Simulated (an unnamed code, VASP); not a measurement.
**Cross-check of PtS2 between VASP and the unnamed code**

Wanted: the spread between two codes on one cell, functional and k mesh. The cell is generated by rule, not measured, and may not be a known phase. The cell is taken from a series of runs on this material, whose earlier steps may have relaxed or scaled it; both programs get it as it stands.

Method: plane waves, with VASP 6.6.1 beside it; zone-centre phonons at PBE, in the unnamed code.

The structure was built from a prototype and need not be the compound's stable phase.

**1. The structure**

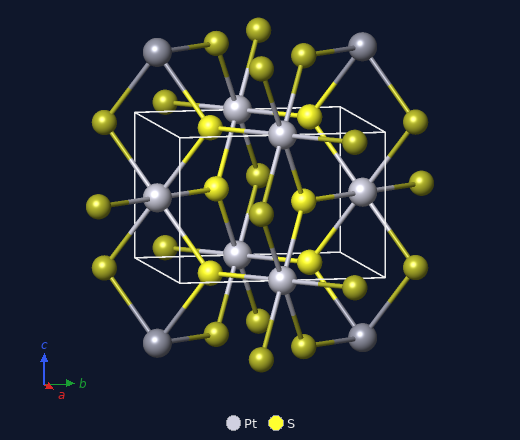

The starting structure, seen slightly off an axis (platinum light grey, sulfur yellow). Some periodic images of atoms are drawn too.

As a file:

```cif
data_structure
_symmetry_space_group_name_H-M 'P4_2/m'
_symmetry_Int_Tables_number 84
_cell_length_a 5.4491
_cell_length_b 5.4491
_cell_length_c 3.8002
_cell_angle_alpha 90.000
_cell_angle_beta 90.000
_cell_angle_gamma 90.000
_cell_volume 112.84
loop_
_atom_site_label
_atom_site_type_symbol
_atom_site_symmetry_multiplicity
_atom_site_Wyckoff_symbol
_atom_site_fract_x
_atom_site_fract_y
_atom_site_fract_z
_atom_site_occupancy
Pt1 Pt 2 c 0.00000 0.50000 0.00000 1
S1 S 4 j 0.34751 0.77541 0.00000 1
```

**2. The unnamed code: zone-centre phonons, PBE**

The unnamed code runs on its default PAW (the set named soft_2) files.

Second derivatives magnify differences that forces hide, and they need a tight electronic threshold.

Input file input.yaml:

```yaml
crystal:
  lattice:
    - [5.4490876391, 0.0, 0.0]
    - [0.0, 5.4490876391, 0.0]
    - [0.0, 0.0, 3.8001871115]
  atoms:
    - { symbol: Pt, position: [0.0, 0.5, 0.0] }
    - { symbol: Pt, position: [0.5, 0.0, 0.5] }
    - { symbol: S, position: [0.347510833, 0.7754101853, 0.0] }
    - { symbol: S, position: [0.652489167, 0.2245898147, 0.0] }
    - { symbol: S, position: [0.7754101853, 0.652489167, 0.5] }
    - { symbol: S, position: [0.2245898147, 0.347510833, 0.5] }
kpoints:
  mp_grid: { grid: [6, 6, 8] }
hamiltonian:
  xc: pbe
scf:
  occupations: { method: methfessel_paxton, width: 0.15 }
output:
  eigenvalues: true
phonons:
  method: dfpt
```

Launch:

```console
$ dft run input.yaml --threads 8 --pin off --max-ram 14336MiB --backend cpu --events-out ev --progress --plain --runs-dir out
```

Numbers of over 12 decimals in the logs are rounded to 6 here.

What it wrote:

```text
zone centre: on kpoints.mp_grid the ground state, and the responses unless they are solved on pairs of k-points, stand on 100 of the mesh's 288 k-points, reduced under 2 symmetry operations, with k and −k counted as one. Each operation leaves every solved displacement unchanged or reverses it
Engine: dft, aarch64-unknown-linux-gnu
Pseudopotentials: kind: paw
Pseudopotential: Pt, paw, valence charge 18, recommended cutoff 420 eV (normal), Pt.paw
Pseudopotential: S, paw, valence charge 6, recommended cutoff 420 eV (normal), S.paw
Functional definition: PBE
  parameter kappa = 0.804
  parameter beta = 0.066725
  exchange = pbe_x(kappa = kappa, mu = beta*pi^2/3)
  correlation = pbe_c(beta = beta)
Crystal: 6 atoms, lattice volume = 112.837 Å³
Basis set: ecut = 420 eV, 2201 PW (Γ), exchange–correlation on 80×80×60 points (8 copies of the dense FFT grid, shifted against one another)
Bands: 36, of which v1, the nominal top of the filled ones, is band 30 counted from 1 (29 counted from 0)
Symmetry: 8 space group operations
k-points: 100 of 288 (irreducible under 2 space group operations, time reversal used)
Non-local potential: Pt, projectors of the file, l = 0: 3, l = 1: 2, l = 2: 2, l = 3: 1
Non-local potential: S, projectors of the file, l = 0: 2, l = 1: 2, l = 2: 2
PAW form: soft (Blöchl's): semilocal exchange-correlation on the pseudo side does not see the compensation charge
PAW one-centre angular grid: Pt, 590 points (default); XC on 64 Gauss nodes
PAW one-centre angular grid: S, 110 points (default); XC on 64 Gauss nodes
Initial density: superposition of atomic densities (neutral atoms: chi_scale 0, normalization atom), corrected by the library's trained network
Initial wavefunctions: pseudopotential atomic-orbital guess
Functional: x = pbe(κ = 0.804, μ = 0.219515), c = pbe(β = 0.066725)
SCF iter   1: F=—  HF=-28654.635003 eV  |F-HF|=—  |Δ(HF+E_count)|=         —  Δρ=1.04e-2  dr2=7.19e-2  ethr=1.77e-3  ⟨swp⟩=6.3  Hψ=14722  notcnv=0
preconditioner: auto → LDOS  [metal: Δε(μ)=0.012 eV  Ē_g=8.290 eV  σ=0.150 eV  W_gap=0.07  n_scr=30 (ndim 8)  ℏωp=23.2 eV  f_vac=0.047  D(μ)=2.04/eV (n_scr^D=10)  β→1.0]
SCF iter   2: F=—  HF=-28654.634207 eV  |F-HF|=—  |Δ(HF+E_count)|=   7.95e-4  S|Δr|=    0.00e0  Δρ=5.85e-3  dr2=5.88e-2  ethr=1.20e-4  ⟨swp⟩=2.5  Hψ=7347  notcnv=0  defer=77
SCF iter   3: F=—  HF=-28654.617617 eV  |F-HF|=—  |Δ(HF+E_count)|=   1.66e-2  S|Δr|=    0.00e0  Δρ=9.58e-4  dr2=1.14e-3  ethr=9.80e-5  ⟨swp⟩=2.0  Hψ=5343  notcnv=0  defer=77
SCF iter   4: F=—  HF=-28654.617454 eV  |F-HF|=—  |Δ(HF+E_count)|=   1.63e-4  S|Δr|=    0.00e0  Δρ=2.00e-4  dr2=3.73e-5  ethr=1.89e-6  ⟨swp⟩=2.0  Hψ=5659  notcnv=0  defer=77
SCF iter   5: F=—  HF=-28654.617450 eV  |F-HF|=—  |Δ(HF+E_count)|=   4.16e-6  S|Δr|=    0.00e0  Δρ=4.00e-5  dr2=1.48e-6  ethr=6.22e-8  ⟨swp⟩=2.0  Hψ=5532  notcnv=0  defer=77
SCF iter   6: F=—  HF=-28654.617452 eV  |F-HF|=—  |Δ(HF+E_count)|=   2.04e-6  S|Δr|=    0.00e0  Δρ=1.18e-5  dr2=1.12e-7  ethr=2.47e-9  ⟨swp⟩=2.0  Hψ=5681  notcnv=0  defer=33
SCF iter   7: F=—  HF=-28654.617452 eV  |F-HF|=—  |Δ(HF+E_count)|=   1.91e-7  S|Δr|=    0.00e0  Δρ=2.20e-6  dr2=4.23e-9  ethr=1.86e-10  ⟨swp⟩=2.0  Hψ=5725  notcnv=0  defer=33
SCF iter   8: F=—  HF=-28654.617452 eV  |F-HF|=—  |Δ(HF+E_count)|=   6.16e-9  S|Δr|=    0.00e0  Δρ=6.66e-7  dr2=3.62e-10  ethr=7.05e-12  ⟨swp⟩=2.0  Hψ=5743  notcnv=0  defer=33
SCF iter   9: F=—  HF=-28654.617452 eV  |F-HF|=—  |Δ(HF+E_count)|=  2.84e-10  S|Δr|=    0.00e0  Δρ=1.47e-7  dr2=2.74e-11  ethr=1.00e-12  ⟨swp⟩=2.0  Hψ=5200  notcnv=0  defer=33
SCF iter  10: F=-28654.617452 eV  HF=-28654.617452 eV  |F-HF|=2.18e-11  |Δ(HF+E_count)|=  1.46e-11  S|Δr|=    0.00e0  Δρ=1.91e-8  dr2=1.73e-13  ethr=1.00e-12  ⟨swp⟩=8.0  Hψ=16729  notcnv=0
SCF 1 converged in 10 iterations: F = -28654.617452 eV  dr2 = 1.73e-13
  greatest PAW one-centre occupation: 1.000 electrons in one spin orbital (limit 2), on the Pt atom at site 1 (counted from 0), in its partial waves of l = 0
DFPT response loops at Γ: preconditioner auto → Kerker (q_TF=auto, 2.456 Å⁻¹) (partly filled bands, converged f_vac=0.043); β = 1.00, the filter's whole step (`scf.mixing.beta` (0.50) is not read by the response loops under this deck's `scf.mixing.preconditioner`; to damp them name `kerker` or `kerker_dos`, under which they read `scf.mixing.beta`, and type it under 1.00, their step now; both keys bind the ground state too); Broyden in place of MSR1
SCF converged after 10 iterations
Stability not checked: this state was not tested for a lower state beside it, because cold or Methfessel-Paxton smearing, or corrected tetrahedra, fill the levels in a way that the test cannot read (fill_not_monotonic; see scf.lower_state_search)
Free energy (F): -28654.617452 eV
Harris-Foulkes:  -28654.617452 eV  (|F-HF|=2.18e-11)
Internal energy: -28654.619678 eV  (E = F + TS)
E sigma→0 (E₀):  -28654.618008 eV
Entropy (-TS):   0.002226 eV (0.371 meV/atom)
Fermi energy:    10.297333 eV
Step filling:    the computed levels leave a gap of 0.0053 eV = 0.0 smearing widths at the electron count; against every level under it full and every level over it empty, smearing changes F+E_penalty+E_count by +1.465 meV and its σ→0 estimate by +0.909 meV
--- Per-component energies (eV) ---
  E_band       = -661.305090
  E_kinetic    = 1696.669261
  E_local      = -5716.099818  (includes V_loc(G=0)·N_el)
  E_nonlocal   = 511.653907
  E_hartree    = 2197.274193
  E_xc         = -910.014695
  E_vxc        = -952.966843  (∫ρ·V_xc dr)
  E_paw        = -21307.680092  (= ΣΔE_a)
  E_vpaw       = -595.110375  (= ΣTr[D̂ρ^β])
  E_aug_tail   = 0.000392  (compensation charges beyond the density's cutoff)
  E_ewald      = -5126.422826
  E_smearing   = 0.002226  (= −TS)
  E_closure    = -0.000000  (closes the sum)
  Σ components = -28654.617452   (vs F -28654.617452, Δ=0.00e0)
--- Band table (eV; the first three rows and the last of 100) ---
  k-point 0: bands = [... 26 lower, 9.1455, 9.2871, 10.1700, 10.1700, 10.7148, 12.7580, 12.7580, 13.0700, ... 2 higher]
  k-point 1: bands = [... 26 lower, 9.0811, 9.2792, 10.1058, 10.1058, 10.4653, 12.3423, 12.3423, 12.6552, ... 2 higher]
  k-point 2: bands = [... 26 lower, 9.1728, 9.5721, 9.9146, 9.9146, 10.1609, 11.7479, 11.8634, 11.8634, ... 2 higher]
  k-point 99: bands = [... 26 lower, 9.5679, 9.5679, 9.8100, 9.8100, 11.4493, 11.4493, 11.6033, 11.6033, ... 2 higher]
--- Phonons (Γ-DFPT): 6 representative perturbations + reference, on 100 of 288 k-points (Σ response iterations 19) ---
  k mesh reduced under 2 symmetry operations, with k and −k counted as one. Each operation leaves every solved displacement unchanged or reverses it
  ASR residual: 2.755e-5 → 0.000e0 eV/Å²; symmetrization residual: 1.398e-5 eV/Å²
  ASR residual per site (eV/Å²): 2.76e-5 2.76e-5 2.40e-5 2.40e-5 2.40e-5 2.40e-5
  Γ frequencies (cm⁻¹): 0.00 0.00 0.00 100.11 100.84 108.64 108.64 166.64 166.64 169.29 283.89 283.89 326.06 328.15 328.15 329.14 358.74 389.77
  non-analytic LO–TO correction: not included (Born effective charges unavailable; polar crystals: no LO–TO splitting at Γ)
```

Elapsed: 34 s, on 8 threads of Arm Neoverse V2, shared host.

The column dr2 measures how far the density is from self-consistency, as an energy; F and HF (Harris–Foulkes) agree once it is small.

**3. VASP: zone-centre phonons, PBE**

The same cell, functional, mesh and smearing now go to VASP, with its own data sets and cutoff.

Lines of VASP's logs that name or quote its potential files are left out.

Input file INCAR:

```
SYSTEM = PtS2
PREC = Accurate
ENCUT = 500
EDIFF = 1E-08
NELM = 120
ISMEAR = 1
SIGMA = 0.15
LREAL = .FALSE.
ALGO = Normal
GGA = PE
NBANDS = 28
LASPH = .TRUE.
LORBIT = 11
LWAVE = .FALSE.
LCHARG = .FALSE.
ISIF = 2
IBRION = 8
GGA_COMPAT = .FALSE.
KPAR = 2
```

Input file POSCAR:

```
PtS2
1.0
    5.4490876391      0.0000000000      0.0000000000
    0.0000000000      5.4490876391      0.0000000000
    0.0000000000      0.0000000000      3.8001871115
Pt S
2 4
Direct
    0.0000000000      0.5000000000      0.0000000000
    0.5000000000      0.0000000000      0.5000000000
    0.3475108330      0.7754101853      0.0000000000
    0.6524891670      0.2245898147      0.0000000000
    0.7754101853      0.6524891670      0.5000000000
    0.2245898147      0.3475108330      0.5000000000
```

Input file KPOINTS:

```
Automatic mesh
0
Gamma
6 6 8
0 0 0
```

Potentials, in the order of the species: Pt and S (PBE family, release 64).

Launch:

```console
$ mpirun -np 2 vasp_std
```

What it wrote:

```text
[banner, memory and clock lines left out]
running    2 mpi-ranks, on    1 nodes
 distrk:  each k-point on    1 cores,    2 groups
 distr:  one band on    1 cores,    1 groups

 POSCAR found type information on POSCAR PtS
 POSCAR found :  2 types and       6 ions
 LDA part: xc-table for (Slater+PW92), standard interpolation
 POSCAR, INCAR and KPOINTS ok, starting setup
 FFT: planning ... GRIDC
 FFT: planning ... GRID_SOFT
 FFT: planning ... GRID
 WAVECAR not read
 entering main loop
       N       E                     dE             d eps       ncg     rms          rms(c)
DAV:   1     0.256996473286E+03    0.25700E+03   -0.20422E+04  3080   0.138E+03
DAV:   2    -0.155696453516E+02   -0.27257E+03   -0.26483E+03  3800   0.269E+02
DAV:   3    -0.319337240190E+02   -0.16364E+02   -0.15987E+02  3640   0.663E+01
DAV:   4    -0.323236931176E+02   -0.38997E+00   -0.38886E+00  3860   0.112E+01
DAV:   5    -0.323320637929E+02   -0.83707E-02   -0.83670E-02  3708   0.162E+00    0.245E+01
DAV:   6    -0.299385183917E+02    0.23935E+01   -0.22699E+01  3308   0.366E+01    0.210E+01
DAV:   7    -0.290384252508E+02    0.90009E+00   -0.46302E+00  3236   0.171E+01    0.874E+00
DAV:   8    -0.290146809248E+02    0.23744E-01   -0.40483E-01  3500   0.311E+00    0.277E+00
DAV:   9    -0.290035593419E+02    0.11122E-01   -0.39350E-02  3472   0.155E+00    0.680E-01
DAV:  10    -0.290033360361E+02    0.22331E-03   -0.50424E-03  3432   0.403E-01    0.303E-01
DAV:  11    -0.290033035216E+02    0.32515E-04   -0.91426E-04  3552   0.179E-01    0.641E-02
DAV:  12    -0.290033076257E+02   -0.41041E-05   -0.13206E-04  3420   0.827E-02    0.312E-02
DAV:  13    -0.290033103682E+02   -0.27425E-05   -0.63787E-06  3484   0.185E-02    0.139E-02
DAV:  14    -0.290033108555E+02   -0.48733E-06   -0.23097E-06  3444   0.895E-03    0.435E-03
DAV:  15    -0.290033104210E+02    0.43457E-06   -0.29798E-07  3712   0.283E-03    0.324E-03
DAV:  16    -0.290033104055E+02    0.15447E-07   -0.25482E-08  2524   0.962E-04    0.166E-03
DAV:  17    -0.290033103361E+02    0.69427E-07   -0.14919E-08  2056   0.623E-04    0.212E-04
DAV:  18    -0.290033103464E+02   -0.10275E-07   -0.27657E-09  1712   0.329E-04    0.623E-05
DAV:  19    -0.290033103520E+02   -0.56639E-08   -0.56586E-10  1668   0.137E-04
   1 F= -.29003310E+02 E0= -.29004037E+02  d E =0.217999E-02
 Linear response reoptimize wavefunctions to high precision
DAV:   1    -0.290033103513E+02    0.71441E-09   -0.11581E-10  1676   0.591E-05
DAV:   2    -0.290033103513E+02    0.63665E-10   -0.27494E-11  1660   0.285E-05
 Linear response DOF=           6
 Linear response progress:
  Degree of freedom:   1/  6
       N       E                     dE             d eps       ncg     rms          rms(c)
RMM:   1    -0.272608208005E+00   -0.27261E+00   -0.27825E-01 10023   0.286E+00
RMM:   2    -0.260944975000E+00    0.11663E-01   -0.10052E-02  8421   0.520E-01    0.234E-01
RMM:   3    -0.260693563952E+00    0.25141E-03   -0.72862E-04  8894   0.131E-01    0.146E-01
RMM:   4    -0.261071550063E+00   -0.37799E-03   -0.58740E-04  8943   0.108E-01    0.452E-02
RMM:   5    -0.261206462675E+00   -0.13491E-03   -0.27647E-05  9111   0.250E-02    0.207E-02
RMM:   6    -0.261254100695E+00   -0.47638E-04   -0.16682E-05  8835   0.182E-02    0.393E-03
RMM:   7    -0.261253159615E+00    0.94108E-06   -0.71731E-07  9079   0.470E-03    0.198E-03
RMM:   8    -0.261241600112E+00    0.11560E-04   -0.12288E-07  9230   0.117E-03    0.963E-04
RMM:   9    -0.261234555578E+00    0.70445E-05   -0.53469E-09  9085   0.817E-04    0.294E-04
RMM:  10    -0.261235262472E+00   -0.70689E-06   -0.59175E-08  9266   0.280E-04    0.134E-04
RMM:  11    -0.261234625864E+00    0.63661E-06   -0.80174E-08  9293   0.123E-04    0.364E-05
RMM:  12    -0.261234561394E+00    0.64470E-07   -0.31821E-09  9504   0.448E-05    0.186E-05
RMM:  13    -0.261234691404E+00   -0.13001E-06    0.89294E-09  9150   0.252E-05    0.740E-06
RMM:  14    -0.261234721916E+00   -0.30512E-07    0.41692E-09  9522   0.878E-06    0.348E-06
RMM:  15    -0.261234721247E+00    0.66906E-09    0.35461E-10  9168   0.669E-06    0.204E-06
 first order change of Fermi-energy   0.45809E-04
 force on displaced ion       1 direction 1 : -15.058   1.869   0.000
 Linear response progress:
  Degree of freedom:   2/  6
       N       E                     dE             d eps       ncg     rms          rms(c)
RMM:   1    -0.268500804363E+00   -0.26850E+00   -0.26822E-01  9904   0.281E+00
RMM:   2    -0.260610616680E+00    0.78902E-02   -0.92889E-03  8426   0.498E-01    0.246E-01
RMM:   3    -0.260154812756E+00    0.45580E-03   -0.15038E-03  8924   0.163E-01    0.145E-01
RMM:   4    -0.260201669847E+00   -0.46857E-04   -0.31658E-04  8934   0.784E-02    0.818E-02
RMM:   5    -0.260487703598E+00   -0.28603E-03   -0.13135E-04  8966   0.534E-02    0.224E-02
RMM:   6    -0.260549064577E+00   -0.61361E-04   -0.16261E-05  8841   0.190E-02    0.309E-03
RMM:   7    -0.260533645603E+00    0.15419E-04   -0.27782E-07  9215   0.367E-03    0.179E-03
RMM:   8    -0.260524507962E+00    0.91376E-05   -0.21043E-07  9090   0.136E-03    0.983E-04
RMM:   9    -0.260512572304E+00    0.11936E-04   -0.11190E-08  9099   0.949E-04    0.280E-04
RMM:  10    -0.260513177060E+00   -0.60476E-06   -0.13499E-08  9090   0.407E-04    0.993E-05
RMM:  11    -0.260512983630E+00    0.19343E-06    0.40823E-09  9395   0.142E-04    0.510E-05
RMM:  12    -0.260512712379E+00    0.27125E-06   -0.39348E-09  9124   0.702E-05    0.192E-05
RMM:  13    -0.260512874762E+00   -0.16238E-06   -0.80672E-09  9117   0.366E-05    0.557E-06
RMM:  14    -0.260512903703E+00   -0.28941E-07    0.40625E-09  9553   0.115E-05    0.324E-06
RMM:  15    -0.260512914725E+00   -0.11023E-07    0.53106E-10  8851   0.462E-06    0.154E-06
RMM:  16    -0.260512923357E+00   -0.86311E-08    0.29865E-11  8053   0.263E-06    0.425E-07
 first order change of Fermi-energy  -0.56342E-04
 force on displaced ion       1 direction 2 :   1.870  -7.754   0.000
 Linear response progress:
  Degree of freedom:   3/  6
       N       E                     dE             d eps       ncg     rms          rms(c)
RMM:   1    -0.258526152307E+00   -0.25853E+00   -0.26539E-01  9933   0.278E+00
RMM:   2    -0.248445129544E+00    0.10081E-01   -0.93982E-03  8422   0.482E-01    0.223E-01
RMM:   3    -0.248263846558E+00    0.18128E-03   -0.44395E-04  8720   0.106E-01    0.142E-01
RMM:   4    -0.248677491740E+00   -0.41365E-03   -0.58011E-04  8751   0.110E-01    0.232E-02
RMM:   5    -0.248678633025E+00   -0.11413E-05   -0.53258E-05  8564   0.353E-02    0.115E-02
RMM:   6    -0.248714408605E+00   -0.35776E-04   -0.10576E-06  9078   0.730E-03    0.172E-03
RMM:   7    -0.248698508666E+00    0.15900E-04   -0.40204E-07  9105   0.217E-03    0.110E-03
RMM:   8    -0.248692958100E+00    0.55506E-05    0.59672E-08  9080   0.810E-04    0.524E-04
RMM:   9    -0.248689970505E+00    0.29876E-05   -0.51232E-08  8914   0.861E-04    0.164E-04
RMM:  10    -0.248688760944E+00    0.12096E-05   -0.53641E-08  9144   0.234E-04    0.732E-05
RMM:  11    -0.248688740002E+00    0.20942E-07   -0.83421E-08  9159   0.918E-05    0.268E-05
RMM:  12    -0.248688812292E+00   -0.72290E-07   -0.89789E-09  8986   0.432E-05    0.152E-05
RMM:  13    -0.248688923395E+00   -0.11110E-06   -0.88465E-09  9055   0.293E-05    0.371E-06
RMM:  14    -0.248688934170E+00   -0.10775E-07   -0.17275E-09  9101   0.101E-05    0.160E-06
RMM:  15    -0.248688932000E+00    0.21694E-08    0.60158E-10  8965   0.362E-06    0.975E-07
 first order change of Fermi-energy  -0.86994E-04
 force on displaced ion       1 direction 3 :   0.000   0.000 -16.346
 Linear response progress:
  Degree of freedom:   4/  6
       N       E                     dE             d eps       ncg     rms          rms(c)
RMM:   1    -0.116814511030E+00   -0.11681E+00    0.82541E-03 13129   0.169E+00
RMM:   2    -0.113497397544E+00    0.33171E-02   -0.33326E-03  8671   0.284E-01    0.207E-01
RMM:   3    -0.113469294856E+00    0.28103E-04   -0.50812E-04  9013   0.908E-02    0.137E-01
RMM:   4    -0.113496876312E+00   -0.27581E-04   -0.11394E-04  8977   0.500E-02    0.699E-02
RMM:   5    -0.113588106816E+00   -0.91231E-04   -0.42098E-05  8980   0.317E-02    0.222E-02
RMM:   6    -0.113610504582E+00   -0.22398E-04   -0.70606E-06  9046   0.114E-02    0.541E-03
RMM:   7    -0.113611669045E+00   -0.11645E-05   -0.35252E-07  9230   0.347E-03    0.235E-03
RMM:   8    -0.113612160075E+00   -0.49103E-06   -0.19501E-07  9098   0.183E-03    0.100E-03
RMM:   9    -0.113612786097E+00   -0.62602E-06    0.42446E-08  9195   0.626E-04    0.489E-04
RMM:  10    -0.113613399030E+00   -0.61293E-06   -0.91679E-08  9224   0.410E-04    0.923E-05
RMM:  11    -0.113613338006E+00    0.61024E-07   -0.15488E-08  9446   0.109E-04    0.490E-05
RMM:  12    -0.113613350948E+00   -0.12942E-07   -0.86392E-08  9159   0.656E-05    0.116E-05
RMM:  13    -0.113613401375E+00   -0.50427E-07   -0.95374E-08  9776   0.183E-05    0.645E-06
RMM:  14    -0.113613423527E+00   -0.22152E-07    0.21100E-08  9199   0.101E-05    0.228E-06
RMM:  15    -0.113613421720E+00    0.18070E-08    0.20452E-08  9264   0.485E-06    0.107E-06
 first order change of Fermi-energy   0.12397E+00
 force on displaced ion       3 direction 1 :  -7.589  -5.153   0.000
 Linear response progress:
  Degree of freedom:   5/  6
       N       E                     dE             d eps       ncg     rms          rms(c)
RMM:   1    -0.116762115845E+00   -0.11676E+00    0.99793E-03 13140   0.169E+00
RMM:   2    -0.113235476665E+00    0.35266E-02   -0.33225E-03  8672   0.284E-01    0.216E-01
RMM:   3    -0.113274043086E+00   -0.38566E-04   -0.44471E-04  9002   0.877E-02    0.149E-01
RMM:   4    -0.113326797819E+00   -0.52755E-04   -0.11977E-04  8981   0.512E-02    0.724E-02
RMM:   5    -0.113433112070E+00   -0.10631E-03   -0.45300E-05  8977   0.315E-02    0.206E-02
RMM:   6    -0.113448521243E+00   -0.15409E-04   -0.53426E-06  9064   0.107E-02    0.533E-03
RMM:   7    -0.113443516145E+00    0.50051E-05   -0.10825E-06  9206   0.424E-03    0.173E-03
RMM:   8    -0.113443525588E+00   -0.94429E-08    0.94858E-10  9189   0.133E-03    0.958E-04
 first order change of Fermi-energy  -0.45188E-01
 force on displaced ion       3 direction 2 :  -5.187  -7.930   0.000
 Linear response progress:
  Degree of freedom:   6/  6
       N       E                     dE             d eps       ncg     rms          rms(c)
RMM:   1    -0.105492110010E+00   -0.10549E+00    0.17367E-02 19110   0.172E+00
RMM:   2    -0.101668467822E+00    0.38236E-02   -0.33272E-03 12730   0.283E-01    0.164E-01
RMM:   3    -0.101705213453E+00   -0.36746E-04   -0.10957E-04 13260   0.518E-02    0.927E-02
RMM:   4    -0.101810808837E+00   -0.10560E-03   -0.37926E-05 13273   0.293E-02    0.873E-03
RMM:   5    -0.101788641389E+00    0.22167E-04   -0.16181E-06 13591   0.662E-03    0.341E-03
RMM:   6    -0.101778537144E+00    0.10104E-04   -0.18373E-07 13635   0.243E-03    0.128E-03
RMM:   7    -0.101781978564E+00   -0.34414E-05   -0.11442E-07 13437   0.821E-04    0.654E-04
RMM:   8    -0.101783043073E+00   -0.10645E-05   -0.38177E-08 13461   0.411E-04    0.232E-04
RMM:   9    -0.101782674449E+00    0.36862E-06    0.19465E-09 13837   0.124E-04    0.629E-05
RMM:  10    -0.101782575883E+00    0.98566E-07   -0.24082E-08 13730   0.596E-05    0.240E-05
RMM:  11    -0.101782619637E+00   -0.43755E-07   -0.38105E-08 14143   0.233E-05    0.698E-06
RMM:  12    -0.101782611831E+00    0.78062E-08   -0.15812E-09 13734   0.118E-05    0.263E-06
 first order change of Fermi-energy   0.13954E-03
 force on displaced ion       3 direction 3 :   0.000  -0.001 -10.549
 Linear response finished
```

(Continued in part 2 of 2.)

[Lines on the potential files, build, host, timing and source positions are cut from VASP's logs without a mark.]

[Logs are printed without paths, hosts, clocks, repeated set-up lines and the standing remarks that a program may print on its own settings, such as how far it seeks lower states.]

[Hosts, paths, dates, database ids (printed as entryN), source tags and the programs' standing remarks are cut or masked in the printed files.]
